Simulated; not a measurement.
Run report: CuCl, single-point calculation

System: CuCl (F-43m, 2 atoms in the cell).
Method: DFT, HSE06, plane waves, PAW, no spin polarisation (unnamed code).

The structure was built on a prototype by a generator. The geometry comes from this level: r2SCAN.

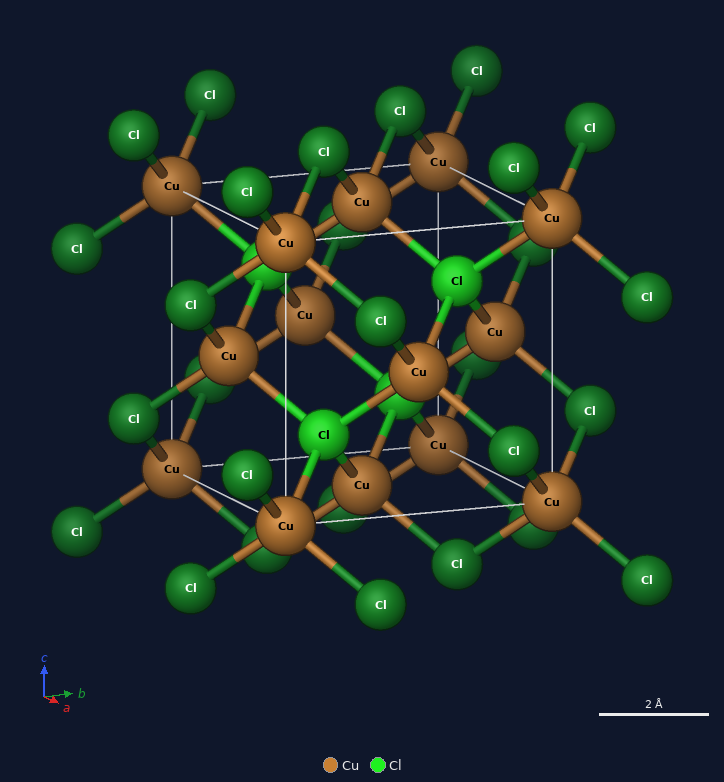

Figure 1. The input geometry (ball-and-stick view of the cell 4 times as large as that of the calculation, set on its symmetry axes, seen slightly off an axis; neighbours outside the cell are drawn fainter). Near neighbours in the crystal (not all of them lie inside the picture): Cu has 4 Cl at 2.32 Å; Cl has 4 Cu at 2.32 Å.

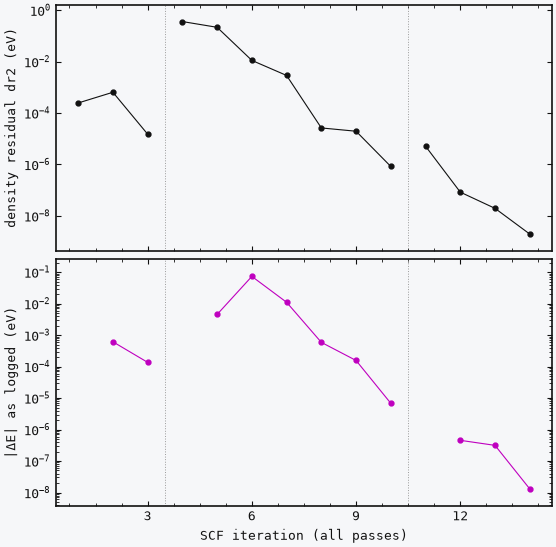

Figure 2. Convergence of the self-consistent field: density residual dr2 and size of the energy change against the SCF iteration. The run starts with a semilocal functional; after that each stretch between dotted lines is one SCF of the hybrid functional between two exact rebuilds of the exchange operator by the outer loop. Early passes are stopped at a loose threshold. The passes take 3, 7 and 4 iterations.

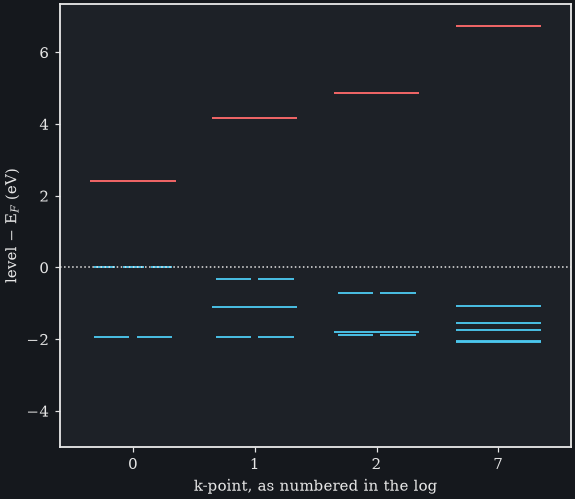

Figure 3. Kohn–Sham levels near the Fermi level (dotted) at the few k-points that the log prints; levels within 0.02 eV of each other stand side by side. Among these points the highest filled and lowest empty levels are 2.42 eV apart, which is the gap on the mesh.

The input and output of the run follow.

### Input
```yaml
crystal:
  lattice:
    - [0.0, 2.6787561796, 2.6787561796]
    - [2.6787561796, 0.0, 2.6787561796]
    - [2.6787561796, 2.6787561796, 0.0]
  atoms:
    - { symbol: Cu, position: [0.0, 0.0, 0.0] }
    - { symbol: Cl, position: [0.25, 0.25, 0.25] }
kpoints:
  mp_grid: { grid: [4, 4, 4] }
  band_path:
    path:
      - [0.0, 0.0, 0.0]
      - [-0.5, -0.5, 0.0]
      - [-0.375, -0.375, 0.25]
      - [-0.375, 0.0, 0.375]
      - [0.0, 0.0, 0.5]
      - [-0.5, -0.25, 0.25]
    npoints: 1
hamiltonian:
  xc: hse06
scf:
  occupations: { method: fixed }
  n_extra_bands: 4
output:
  forces: true
  stress: true
  eigenvalues: true
```

Run as:
```bash
dft run input.yaml --threads 4 --pin off --max-ram 5529MiB --backend cpu --events-out ev --progress --plain --runs-dir out
```

### The program's output
```
Warning: output.stress: scf.convergence.dr2_threshold = 1e-7 eV (the SCF's general default) is looser than the 2e-10 eV advised for a printed stress (1e-10 eV for each atom of the cell: 2). What an SCF threshold leaves in a stress goes as its square root, and in the free energy as the threshold itself, and one threshold admits the most on a small cell: of the crystals measured, under no hybrid functional and no lock of the moments, on runs that ended without the residual-converged pass, on stresses that held no estimate of that error, the worst erred by over 100 MPa in a component at 1e-7 eV an atom and by under 5 at 1e-10. Set scf.convergence.dr2_threshold to 2e-10 eV or tighter. The threshold is an SCF's pass mark: one that does not reach it within its budget of iterations ends unconverged, or closes short of it on a stop that the run arms, and scf.convergence.dr2_threshold's page says what that costs each kind of run
Warning: output.stress: scf.exx.energy_threshold = 1e-6 eV is looser than the 2e-8 eV advised for a stress under a hybrid functional (1e-8 eV for each atom of the cell: 2). Every SCF of the exchange loop can meet its threshold on dr2 while the loop round them stops early: no threshold on dr2 bounds what that leaves in the stress. Set scf.exx.energy_threshold to 2e-8 eV or tighter. The threshold is the loop's pass mark: a loop that does not reach it within its budget of cycles ends unconverged, and scf.exx.energy_threshold's page has the law
scf.n_extra_bands = 4 over 13 filled bands (N_el = 26.0): the run solves 17 bands
Engine: dft, aarch64-unknown-linux-gnu
Pseudopotentials: kind: paw
Pseudopotential: Cu, paw, valence charge 19, recommended cutoff 420 eV (normal), Cu.paw
Pseudopotential: Cl, paw, valence charge 7, recommended cutoff 420 eV (normal), Cl.paw
Functional definition: HSE06
  parameter a = 0.25
  parameter omega = 0.11/bohr
  exchange = pbe_x - a*pbe_x_sr(omega) + a*exact_x_sr(omega)
  correlation = pbe_c
davidson cushion auto → on  (no smearing: the cushion is to keep the highest requested band from converging to the state above it; pin scf.eigensolver.cushion to override)
Crystal: 2 atoms, lattice volume = 38.444 Å³
Basis set: ecut = 420 eV, 749 PW (Γ), exchange–correlation on 54×54×54 points (8 copies of the dense FFT grid, shifted against one another)
Bands: 17, of which v1, the nominal top of the filled ones, is band 13 counted from 1 (12 counted from 0)
Symmetry: 24 space group operations
Space group: F-43m (ITA 216), of the structure as read, at distance tolerance 3.4e-5 Å
k-points: 8 of 64 (time reversal used)
Non-local potential: Cu, projectors of the file, l = 0: 3, l = 1: 2, l = 2: 3, l = 3: 1
Non-local potential: Cl, projectors of the file, l = 0: 2, l = 1: 2, l = 2: 2
PAW form: soft (Blöchl's): semilocal exchange-correlation on the pseudo side does not see the compensation charge
PAW frozen core: Cu, regenerated for the run's functional, and the local potential with it (the file was generated under x = pbe(κ = 0.804, μ = 0.2195149727645171), c = pbe(β = 0.06672455060314922))
PAW frozen core: Cl, regenerated for the run's functional, and the local potential with it (the file was generated under x = pbe(κ = 0.804, μ = 0.2195149727645171), c = pbe(β = 0.06672455060314922))
PAW one-centre angular grid: Cu, 590 points (default); XC on 64 Gauss nodes
PAW one-centre angular grid: Cl, 110 points (default); XC on 64 Gauss nodes
Initial density: superposition of atomic densities (neutral atoms: chi_scale 0, normalization atom), corrected by the library's trained network
Initial wavefunctions: pseudopotential atomic-orbital guess
Functional: x = pbe(κ = 0.804, μ = 0.2195149727645171), c = pbe(β = 0.06672455060314922), warm-up for x = pbe(κ = 0.804, μ = 0.2195149727645171) + 0.25 (exact − pbe) at short range (hse, ω = 0.20786987370883472 Å⁻¹), c = pbe(β = 0.06672455060314922); HSE06 as pw.x's `hse` composes it (authors' and Libxc's form: `xc: wpbeh`)
SCF iter   1: F=—  HF=-7705.407692 eV  |F-HF|=—  |Δ(HF+E_count)|=         —  Δρ=9.92e-4  dr2=2.45e-4  ethr=1.77e-3  ⟨swp⟩=7.9  Hψ=653  notcnv=0
preconditioner: auto → none  [insulator: Δε(μ)=0.579 eV  Ē_g=10.549 eV  n_scr=14 (ndim 8)  ℏωp=25.4 eV  f_vac=0.137]
SCF iter   2: F=—  HF=-7705.408304 eV  |F-HF|=—  |Δ(HF+E_count)|=   6.12e-4  Δρ=1.67e-3  dr2=6.40e-4  ethr=9.43e-7  ⟨swp⟩=4.8  Hψ=560  notcnv=0
iter 3 solved again at ethr=5.76e-8 eV; its pass at ethr=9.43e-7 eV (dr2=1.50e-5 eV) is discarded
SCF iter   3: F=-7705.408187 eV  HF=-7705.408167 eV  |F-HF|=1.97e-5  |Δ(HF+E_count)|=   1.36e-4  Δρ=2.80e-4  dr2=1.50e-5  ethr=5.76e-8  ⟨swp⟩=2.0  Hψ=683  notcnv=0
SCF 1 stopped early in 3 iterations: F = -7705.408187 eV  dr2 = 1.50e-5
  greatest PAW one-centre occupation: 1.000 electrons in one spin orbital (limit 2), on the Cu atom at site 0 (counted from 0), in its partial waves of l = 0
Initial density: handed on by an earlier stage of this run
Initial wavefunctions: those handed on with the density
Functional: x = pbe(κ = 0.804, μ = 0.2195149727645171) + 0.25 (exact − pbe) at short range (hse, ω = 0.20786987370883472 Å⁻¹), c = pbe(β = 0.06672455060314922); HSE06 as pw.x's `hse` composes it (authors' and Libxc's form: `xc: wpbeh`)
Exchange kernel: α = 0.2500, screened, ω = 0.2079 Å⁻¹, Wigner–Seitz truncation, v(0) = 1018.0529 eV·Å³, q-mesh 4×4×4, nearest image of the exchange supercell L = 15.15 Å, pair-density grid 15×15×15, without the augmentation charges, whose exchange is taken in its separable form by FFT convolution over the k-point mesh (sized by the pseudopotential files, 24×24×24 at the most), smooth part of the exact exchange by density-matrix convolution
Frozen-core exchange: fock
SCF iter   1: F=—  HF=-7705.582064 eV  |F-HF|=—  |Δ(HF+E_count)|=         —  Δρ=3.72e-2  dr2=3.60e-1  ethr=5.75e-7  ⟨swp⟩=6.9  Hψ=746  notcnv=0
preconditioner: auto → none  [insulator: Δε(μ)=2.858 eV  Ē_g=13.055 eV  n_scr=14 (ndim 8)  ℏωp=25.4 eV  f_vac=0.137]
SCF iter   2: F=—  HF=-7705.577547 eV  |F-HF|=—  |Δ(HF+E_count)|=   4.52e-3  Δρ=2.83e-2  dr2=2.15e-1  ethr=5.75e-7  ⟨swp⟩=6.1  Hψ=692  notcnv=0
SCF iter   3: F=—  HF=-7705.504550 eV  |F-HF|=—  |Δ(HF+E_count)|=   7.30e-2  Δρ=6.13e-3  dr2=1.11e-2  ethr=5.75e-7  ⟨swp⟩=5.0  Hψ=641  notcnv=0
SCF iter   4: F=—  HF=-7705.515596 eV  |F-HF|=—  |Δ(HF+E_count)|=   1.10e-2  Δρ=3.34e-3  dr2=2.88e-3  ethr=5.75e-7  ⟨swp⟩=4.5  Hψ=567  notcnv=0
SCF iter   5: F=—  HF=-7705.515009 eV  |F-HF|=—  |Δ(HF+E_count)|=   5.87e-4  Δρ=1.96e-4  dr2=2.62e-5  ethr=5.75e-7  ⟨swp⟩=4.0  Hψ=489  notcnv=0
SCF iter   6: F=—  HF=-7705.515164 eV  |F-HF|=—  |Δ(HF+E_count)|=   1.56e-4  Δρ=2.30e-4  dr2=1.95e-5  ethr=3.77e-8  ⟨swp⟩=4.0  Hψ=504  notcnv=0
SCF iter   7: F=-7705.515157 eV  HF=-7705.515158 eV  |F-HF|=2.58e-7  |Δ(HF+E_count)|=   6.80e-6  Δρ=3.63e-5  dr2=8.30e-7  ethr=3.77e-8  ⟨swp⟩=3.1  Hψ=378  notcnv=0
SCF 2 stopped early in 7 iterations: F = -7705.515157 eV  dr2 = 8.30e-7
  greatest PAW one-centre occupation: 1.001 electrons in one spin orbital (limit 2), on the Cu atom at site 0 (counted from 0), in its partial waves of l = 1
hybrid outer 1: dexx = +1.360e-2 eV, tail = 6.65e-5 eV
Exchange kernel: α = 0.2500, screened, ω = 0.2079 Å⁻¹, Wigner–Seitz truncation, v(0) = 1018.0529 eV·Å³, q-mesh 4×4×4, nearest image of the exchange supercell L = 15.15 Å, pair-density grid 15×15×15, without the augmentation charges, whose exchange is taken in its separable form by FFT convolution over the k-point mesh (sized by the pseudopotential files, 24×24×24 at the most), smooth part of the exact exchange by density-matrix convolution
Frozen-core exchange: fock
SCF iter   1: F=—  HF=-7705.514974 eV  |F-HF|=—  |Δ(HF+E_count)|=         —  Δρ=1.49e-4  dr2=5.10e-6  ethr=1.28e-6  ⟨swp⟩=3.0  Hψ=330  notcnv=0
preconditioner: auto → none  [insulator: Δε(μ)=2.416 eV  Ē_g=12.710 eV  n_scr=14 (ndim 8)  ℏωp=25.4 eV  f_vac=0.151]
SCF iter   2: F=—  HF=-7705.514974 eV  |F-HF|=—  |Δ(HF+E_count)|=   4.54e-7  Δρ=2.13e-5  dr2=8.33e-8  ethr=1.60e-8  ⟨swp⟩=4.0  Hψ=426  notcnv=0
SCF iter   3: F=—  HF=-7705.514974 eV  |F-HF|=—  |Δ(HF+E_count)|=   3.14e-7  Δρ=4.94e-6  dr2=1.95e-8  ethr=1.55e-10  ⟨swp⟩=4.0  Hψ=492  notcnv=0
SCF iter   4: F=-7705.514974 eV  HF=-7705.514974 eV  |F-HF|=4.95e-9  |Δ(HF+E_count)|=   1.30e-8  Δρ=2.58e-6  dr2=1.95e-9  ethr=5.03e-11  ⟨swp⟩=3.0  Hψ=392  notcnv=0
SCF 3 converged in 4 iterations: F = -7705.514974 eV  dr2 = 1.95e-9
  Residual-converged pass: ⟨swp⟩=2.0  Hψ=272  notcnv=0  max |occ|·‖R‖ = 1.7e-6 eV (tolerance 2.4e-6 eV)  dr2=1.96e-9  dr2_onsite=5.53e-9  max |Δocc| = 0.0e0
hybrid outer 2: dexx = +4.041e-7 eV, tail = 6.22e-8 eV, Δε = 6.49e-3 eV (about 2.90e-4 eV left of the loop's levels)
the search or the solves at the SCF's close seem to have found levels that the self-consistency loop had missed (the run counts 1). By its estimate they hold under 1e-12 electrons; where the run keeps them, the occupations were computed again with them
NSCF: frozen V_eff on 6 k-points
hybrid SCF converged: 2 outer / 11 inner (+3 warm-up), last move |dexx| = 4.04e-7 eV, tail = 6.22e-8 eV
Stability not checked: this state was not tested for a lower state beside it, because the functional holds exact exchange (a hybrid, or Hartree-Fock), whose exchange loop this test does not read (fock_operator; see scf.lower_state_search)
Free energy (F): -7705.514974 eV
Frozen-core exchange: fock
Harris-Foulkes:  -7705.514974 eV  (|F-HF|=4.95e-9)
Internal energy: -7705.514974 eV  (E = F + TS)
E sigma→0 (E₀):  -7705.514974 eV
Fermi energy:    6.502136 eV
--- Per-component energies (eV) ---
  E_band       = -576.773549
  E_kinetic    = 463.331672
  E_local      = -5847.560722  (includes V_loc(G=0)·N_el)
  E_nonlocal   = 446.599556
  E_hartree    = 2585.506176
  E_xc         = -155.587034
  E_vxc        = -186.240615  (∫ρ·V_xc dr)
  E_exx        = -125.105270  (= α·E_x^exact, valence–valence)
  E_paw        = -2259.488871  (= ΣΔE_a)
  E_vpaw       = -373.709546  (= ΣTr[D̂ρ^β])
  E_aug_tail   = 0.000377  (compensation charges beyond the density's cutoff)
  E_ewald      = -2812.874442
  E_core_change = -0.336416  (= ΣΔE_core)
  E_smearing   = -0.000000  (= −TS)
  E_closure    = -0.000000  (closes the sum)
  Σ components = -7705.514974   (vs F -7705.514974, Δ=0.00e0)
--- Forces (eV/Å), atoms counted from 1 ---
  atom   1  Cu    -0.00000000     0.00000000    -0.00000000
  atom   2  Cl    -0.00000000     0.00000000    -0.00000000
  max |Σ_I F_I| component: 1.71e-16 eV/Å
--- Stress (GPa, compression-positive) ---
        2.738508       0.000000      -0.000000
       -0.000000       2.738508       0.000000
       -0.000000       0.000000       2.738508
  P = ⅓ Tr σ = 2.7385 GPa (27.385 kbar)
--- Band table (eV; the first three rows and the last of 8) ---
  k-point 0: bands = ["-109.4438", "-65.3252", "-65.3252", "-65.3252", "-11.6004", "1.3922", "1.3922", "1.3922", "4.5563", "4.5563", "6.5021", "6.5021", "6.5021", "8.9197", "15.1253", "15.1253", "15.1253"]
  k-point 1: bands = ["-109.4438", "-65.3252", "-65.3252", "-65.3252", "-11.3514", "0.5788", "1.4426", "1.4426", "4.5480", "4.5480", "5.4098", "6.1746", "6.1746", "10.6570", "14.4686", "15.6644", "15.6644"]
  k-point 2: bands = ["-109.4438", "-65.3252", "-65.3252", "-65.3252", "-11.0807", "-0.1617", "1.4818", "1.4818", "4.6299", "4.6299", "4.6931", "5.7995", "5.7995", "11.3644", "15.3407", "15.5218", "15.5218"]
  k-point 7: bands = ["-109.4438", "-65.3255", "-65.3252", "-65.3249", "-10.9113", "0.5013", "0.6444", "1.4096", "4.4241", "4.4581", "4.7631", "4.9463", "5.4254", "13.2350", "14.0699", "15.9516", "16.0373"]
```

### Results in brief

- outcome: converged
- space group (tolerance 0.01 Å): F-43m (216)
- electrons treated: 26
- free energy: −7705.5150 eV
- Fermi energy: 6.502 eV
- gap on the k-point mesh: 2.42 eV
- pressure: 2.74 GPa
- largest force (length of the vector): under 0.001 eV/Å
- hardware: 4 threads of Arm Neoverse V1, 24 GiB of memory available, shared host
- wall time: 7.8 s (CPU time 26 s)
- peak memory: 0.55 GiB

### Remarks

Warnings of the run: the exchange loop's threshold is looser than advised for the stress; the SCF threshold is looser than advised for the printed stress.
